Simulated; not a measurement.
# Relaxation around Ni on the Li site in LiCl

Ni on the Li site in LiCl, a crystal with space group Fm3̄m: charge state +1, in a supercell of 64 atoms whose total spin moment was set to 2 μB. The atoms were relaxed with PBE+U.

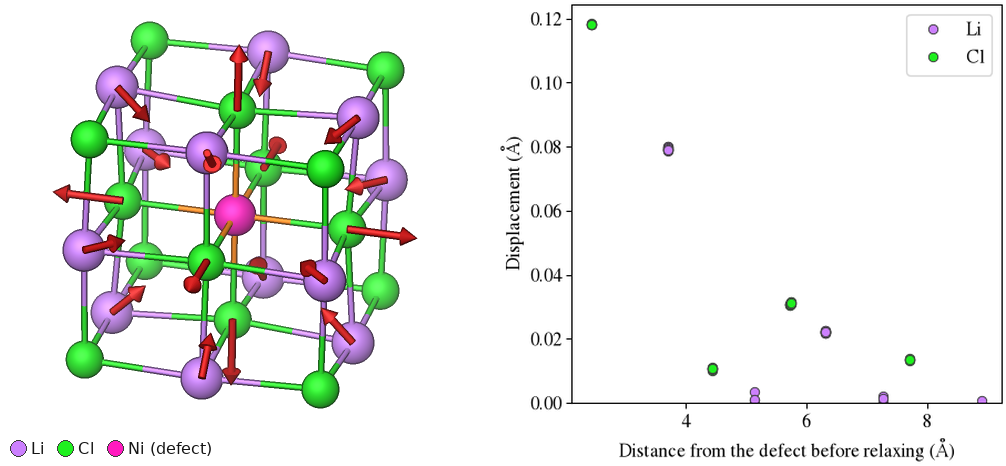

Left: the surroundings of the defect before relaxing, with arrows 13 times as long as the displacements. Right: how far each other atom moves.

The nearest neighbours of the Ni atom are six Cl. Their distance from it grows from 2.45 to 2.56 Å on average. The largest displacement of another atom is 0.12 Å; beyond 5.1 Å, half the shortest distance between a defect and its periodic image, no atom moves by more than 0.04 Å.

The run (relaxation of atoms, from a saved state, PBE+U, spin-polarised, Li31NiCl32, 64 atoms, charge +1, k-mesh 1×1×1, cutoff 420 eV) took 75 s on 4 threads of Arm Neoverse V1, shared host. The earlier runs whose files it reads are not counted.
